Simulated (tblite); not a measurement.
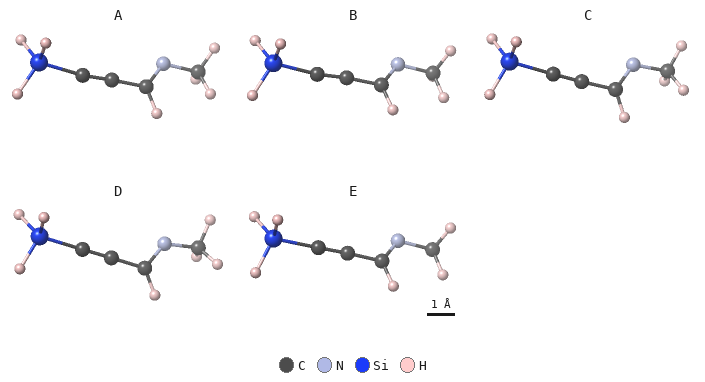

5 geometries from one relaxation of C4H7NSi, in shuffled order. Style: ball-and-stick. Shown at a tilt.

Level of theory: GFN2-xTB geometry optimisation, gas phase (tblite). 

> Order the frames from highest to lowest energy.

D, C, A, B, E. They are steps 0, 14, 28, 36, 73, at +29.1 kJ/mol, +6.62 kJ/mol, +3.46 kJ/mol, +1.51 kJ/mol relative to the last. Over 73 geometry steps the energy falls by 29.1 kJ/mol. The largest move after the best rigid fit is that of an H atom, 0.59 Å. By element the largest moves are H 0.59 Å, C 0.29 Å, N 0.26 Å, Si 0.09 Å. Near-neighbour distances that change, for instance: C–H 1.136 → 1.092 Å, C–N 1.288 → 1.261 Å, H–Si 1.484 → 1.463 Å, C–H 1.085 → 1.104 Å. Bond angles that change, for instance: C–C–H 124.3° → 114.7°, C–N–C 127.6° → 120.2°, N–C–H 117.8° → 123.3°. Groups turn about C–N by about 45°.

Timing: the GFN2-xTB geometry optimisation behind this (13 atoms in its input) took 0.61 s of wall time on one thread of Arm Neoverse N1, with a peak memory of 0.18 GiB. The host was shared with other jobs.
